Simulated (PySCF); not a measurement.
# IrF5 (-2): ligand-field states, spin distribution

Aim: compute the ligand-field states, spin distribution of IrF5 (-2).

Programs: PySCF 2.14.0, with routines of our own; each step states its level. All values are computed. Atoms count from 0.

## 1. The system as given

6 atoms, charge -2, states of the metal's open shell are computed; geometry from: model geometry, bond lengths from ionic radii.

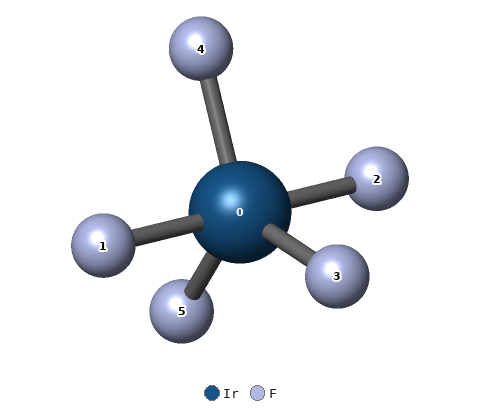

The starting geometry (iridium blue, fluorine light blue); sticks join atoms by distance alone.

## 2. Ligand-field states: state-averaged CASSCF in water

What the job is given:

```
{"job": {"kind": "lf", "basis": {"metal": "x2c-TZVPall", "ligand": "x2c-SVPall"}, "nevpt": true, "solvent": "water"}, "charge": -2, "metal": "Ir", "open_shell": "d6"}
Ir     0.000000     0.000000     0.000000
F      0.000000     0.000000     1.920000
F      0.000000     0.000000    -1.920000
F      1.920000     0.000000     0.000000
F     -0.960000     1.662769     0.000000
F     -0.960000    -1.662769     0.000000
```

Level: state-averaged CASSCF of the metal d shell, SC-NEVPT2 on the averaged canonical orbitals, state-interaction spin-orbit coupling.

Launch:

```bash
OMP_NUM_THREADS=1 python lf_run.py task.json out
```

One launch serves the whole session: the jobs run in the order shown.

Log:

```text
basis functions 151, electrons 124, active (6e, 5o)
stage 1: DIIS on the effective Fock matrix, level shift 0.30
cycle   1  E = -18318.5318997113  dE = -1.832e+04  max|g| = 3.202e+00
cycle   2  E = -18321.7809615059  dE = -3.249e+00  max|g| = 1.756e+00
cycle   3  E = -18323.4923595139  dE = -1.711e+00  max|g| = 8.713e-01
cycle   4  E = -18323.9217793058  dE = -4.294e-01  max|g| = 7.866e-02
cycle   5  E = -18323.9298422419  dE = -8.063e-03  max|g| = 4.946e-02
cycle   6  E = -18323.9315737279  dE = -1.731e-03  max|g| = 3.433e-02
cycle   7  E = -18323.9324034279  dE = -8.297e-04  max|g| = 1.993e-02
cycle   8  E = -18323.9326967793  dE = -2.934e-04  max|g| = 1.109e-02
cycle   9  E = -18323.9328180556  dE = -1.213e-04  max|g| = 5.303e-03
cycle  10  E = -18323.9328626978  dE = -4.464e-05  max|g| = 3.365e-03
cycle  11  E = -18323.9328793791  dE = -1.668e-05  max|g| = 2.381e-03
cycle  12  E = -18323.9328858502  dE = -6.471e-06  max|g| = 1.536e-03
cycle  13  E = -18323.9328886298  dE = -2.780e-06  max|g| = 8.145e-04
cycle  14  E = -18323.9328894611  dE = -8.313e-07  max|g| = 4.208e-04
cycle  15  E = -18323.9328896801  dE = -2.190e-07  max|g| = 2.054e-04
cycle  16  E = -18323.9328897304  dE = -5.031e-08  max|g| = 9.946e-05
cycle  17  E = -18323.9328897421  dE = -1.169e-08  max|g| = 4.648e-05
cycle  18  E = -18323.9328897446  dE = -2.470e-09  max|g| = 2.196e-05
cycle  19  E = -18323.9328897451  dE = -5.530e-10  max|g| = 1.036e-05
cycle  20  E = -18323.9328897453  dE = -1.346e-10  max|g| = 4.855e-06
converged average energy = -18323.9328897453

 mult deg   label        CASSCF/cm-1   NEVPT2/cm-1
   3   1   3A2'                0.0           0.0
   1   2   1E'              6500.7        5884.6
   1   1   1A1'             9143.0        8065.1
   3   1   3A2''            8854.9        9697.9
   3   1   3A1''            8951.4        9788.3
   3   2   3E''            11619.6       12200.6
   5   2   5E''            12178.9       16424.6
   1   2   1E''            18074.3       17693.4
   1   1   1A1''           21224.3       21013.2
   1   1   1A2''           21055.9       21283.2
   3   2   3E'             25160.7       25684.3
   5   1   5D              20928.3       25760.7
   5   1   5D              20930.3       25762.2
   3   1   3A2'            28036.2       27619.4
   3   2   3E''            27605.4       30014.9
   3   2   3E''            27843.9       30146.0
   3   1   3A1''           30775.7       32400.7
   3   1   3A2''           31691.3       32977.0
   1   2   1E'             34499.7       34283.5
   3   2   3E''            35460.5       35100.5
   1   2   1E''            33721.8       35635.5
   3   2   3E''            34424.7       35751.1
   1   2   1E'             38872.9       37167.1
   1   1   1A1''           38569.0       38666.0
   3   2   3E'             35796.8       38852.7
   1   2   1E''            39016.7       39135.9
   1   1   1A2''           39998.3       39511.1
   1   1   1A1'            40885.8       40648.9
   3   2   3E'             37478.0       40822.4
   3   1   3A2'            39196.7       42157.4
   3   2   3E'             41734.9       43219.4
   3   1   3A1'            41466.3       43595.9
   1   2   1E''            45770.7       45296.6
   1   2   1E'             45385.3       46424.7
   5   1   5A1'            41050.3       46569.5
   1   2   1E'             47744.5       49275.7
   3   2   3E'             50900.6       51995.9
   1   1   1A2'            54537.0       53787.5
   1   1   1A1'            58899.4       57553.0
   1   2   1E'             58978.3       59467.6
   3   1   3A2''           58070.5       60002.4
   3   2   3E'             57145.3       60714.9
   3   2   3E''            59513.3       60815.0
   3   1   3A1''           59327.8       60939.1
   3   2   3E''            65228.2       63291.3
   3   1   3A1'            61081.7       63642.3
   3   1   3A2'            64082.6       65194.0
   3   2   3E'             65352.2       66199.2
   1   2   1E''            66109.1       66700.3
   1   1   1A1'            63412.1       66957.8
   1   1   1A2''           68971.5       67169.7
   1   1   1A2'            63683.5       67199.0
   1   1   1A1''           69337.3       67381.5
   1   1   1A1'            66099.0       67412.3
   1   2   1E''            71780.6       70585.6
   1   1   1A1'            75483.3       71228.8
   1   1   1G              74344.9       74535.4
   1   1   1G              74347.1       74539.7
   3   2   3E''            72808.5       74818.7
   3   1   3A2''           74492.4       75650.9

spin-orbit levels / cm-1
      0.00  x1  3A2' 0.74 1A1' 0.18 5E'' 0.04
   2437.54  x1  3A2' 0.81 3E'' 0.08 5E'' 0.05
   2437.55  x1  3A2' 0.81 3E'' 0.08 5E'' 0.05
   4885.48  x1  1E' 0.38 3A2'' 0.29 3A1'' 0.27
   4885.51  x1  1E' 0.38 3A2'' 0.29 3A1'' 0.27
  11331.74  x1  1A1' 0.44 3E'' 0.43 3A2' 0.05
  13663.34  x1  1E' 0.57 3A1'' 0.18 3A2'' 0.17
  13663.45  x1  1E' 0.57 3A1'' 0.18 3A2'' 0.17
  13929.07  x1  3A2'' 0.91
  14069.82  x1  3A1'' 0.92
  14693.44  x1  3E'' 0.61 1E'' 0.21 3A2' 0.11
  14693.46  x1  3E'' 0.61 1E'' 0.21 3A2' 0.11
  15319.04  x1  3E'' 0.91 5E'' 0.04
  15319.23  x1  3E'' 0.91 5E'' 0.04
  17485.20  x1  3E'' 0.91 5D 0.04 5D 0.04
  17638.56  x1  5E'' 0.72 3E' 0.05 5D 0.05
  17638.59  x1  5E'' 0.72 3E' 0.05 5D 0.05
  17809.17  x1  5E'' 0.85 3E' 0.04
  17843.11  x1  5E'' 0.86 3E' 0.04
  18711.51  x1  5E'' 0.74 3E' 0.07 3E'' 0.07
  18712.26  x1  5E'' 0.74 3E' 0.07 3E'' 0.07
  19020.81  x1  3A1'' 0.44 3A2'' 0.44 5E'' 0.04
  19021.12  x1  3A1'' 0.44 3A2'' 0.44 5E'' 0.04
  20001.33  x1  3E'' 0.28 1A1' 0.27 5E'' 0.27
  21372.30  x1  5E'' 0.93
  22079.73  x1  5E'' 0.59 3A2' 0.14 3E'' 0.07
  23378.12  x2  5E'' 0.42 1E'' 0.29 3A2' 0.11
  24271.01  x1  5E'' 0.50 1E'' 0.27 3E'' 0.10
  24271.02  x1  5E'' 0.50 1E'' 0.27 3E'' 0.10
  25243.34  x1  1A1'' 0.89 3E' 0.04
```

It took 40 s on 1 thread of Arm Neoverse N1, shared host; peak memory 0.4 GiB.

Warnings kept with the result: strongly covalent, metal-shell active space is small for this complex.

From this job:

```
             quantity      value
spin-orbit constant ζ  3757 cm⁻¹
```

Powder susceptibility:

```
T (K)  χT (cm³ K/mol)  μ(eff)
    2           0.002    0.12
    5           0.004    0.19
   10           0.009    0.26
   20           0.017    0.37
   30           0.026    0.46
   50           0.044    0.59
   75           0.065    0.72
  100           0.087    0.83
  150           0.131    1.02
  200           0.174    1.18
  250           0.218    1.32
  300           0.262    1.45
```

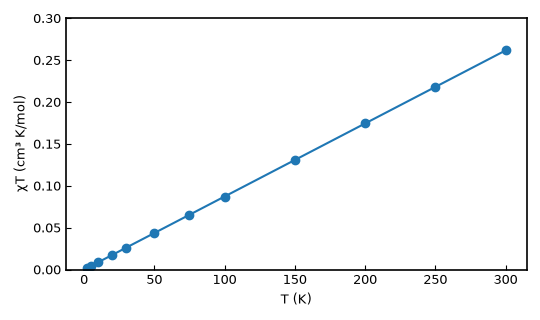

χT against temperature.

## 3. Spin distribution: unrestricted DFT, spin states

What the job is given:

```
{"job": {"kind": "spin", "xc": "M06"}, "charge": -2, "metal": "Ir", "open_shell": "d6"}
Ir     0.000000     0.000000     0.000000
F      0.000000     0.000000     1.920000
F      0.000000     0.000000    -1.920000
F      1.920000     0.000000     0.000000
F     -0.960000     1.662769     0.000000
F     -0.960000    -1.662769     0.000000
```

Method: unrestricted DFT energies of the spin multiplicities at one geometry, beside CASSCF and NEVPT2 of the metal shell.

Log:

```text
multiplicity 5
final grid: 73616 points
cycle   1  E = -18327.3813797645  dE = -5.588e-02  |g| = 2.435e-01  |ddm| = 5.866e-01
cycle   2  E = -18327.3833417698  dE = -1.962e-03  |g| = 1.545e-01  |ddm| = 2.074e-01
cycle   3  E = -18327.3859787029  dE = -2.637e-03  |g| = 4.773e-02  |ddm| = 1.236e-01
cycle   4  E = -18327.3866950493  dE = -7.163e-04  |g| = 7.584e-03  |ddm| = 3.281e-02
cycle   5  E = -18327.3867241669  dE = -2.912e-05  |g| = 3.673e-03  |ddm| = 1.386e-02
cycle   6  E = -18327.3867379176  dE = -1.375e-05  |g| = 1.395e-03  |ddm| = 1.492e-02
cycle   7  E = -18327.3867390747  dE = -1.157e-06  |g| = 9.834e-04  |ddm| = 4.336e-03
cycle   8  E = -18327.3867395305  dE = -4.558e-07  |g| = 1.285e-04  |ddm| = 2.061e-03
converged SCF energy = -18327.3867395305
multiplicity 3
final grid: 73616 points
cycle   1  E = -18327.4558703251  dE = -5.432e-02  |g| = 2.479e-01  |ddm| = 4.936e-01
cycle   2  E = -18327.4564970456  dE = -6.267e-04  |g| = 1.765e-01  |ddm| = 1.854e-01
cycle   3  E = -18327.4590513291  dE = -2.554e-03  |g| = 6.357e-02  |ddm| = 1.188e-01
cycle   4  E = -18327.4603259172  dE = -1.275e-03  |g| = 6.215e-03  |ddm| = 4.339e-02
cycle   5  E = -18327.4603373220  dE = -1.140e-05  |g| = 1.896e-03  |ddm| = 5.500e-03
cycle   6  E = -18327.4603390834  dE = -1.761e-06  |g| = 3.929e-04  |ddm| = 2.314e-03
cycle   7  E = -18327.4603391384  dE = -5.506e-08  |g| = 2.842e-04  |ddm| = 5.395e-04
converged SCF energy = -18327.4603391384
multiplicity 1
final grid: 73616 points
cycle   1  E = -18327.4277191885  dE = -5.851e-02  |g| = 2.433e-01  |ddm| = 4.965e-01
cycle   2  E = -18327.4295911323  dE = -1.872e-03  |g| = 1.529e-01  |ddm| = 1.733e-01
cycle   3  E = -18327.4310732777  dE = -1.482e-03  |g| = 5.378e-02  |ddm| = 9.477e-02
cycle   4  E = -18327.4319772369  dE = -9.040e-04  |g| = 5.853e-03  |ddm| = 3.674e-02
cycle   5  E = -18327.4319868891  dE = -9.652e-06  |g| = 2.033e-03  |ddm| = 5.220e-03
cycle   6  E = -18327.4319883669  dE = -1.478e-06  |g| = 8.641e-04  |ddm| = 2.079e-03
cycle   7  E = -18327.4319886036  dE = -2.368e-07  |g| = 1.695e-04  |ddm| = 6.721e-04
converged SCF energy = -18327.4319886036
```

Run time: 74 s. Hardware: 1 thread of Arm Neoverse N1, shared host; peak memory 0.61 GiB.

(Part 1 of 2 ends here.)
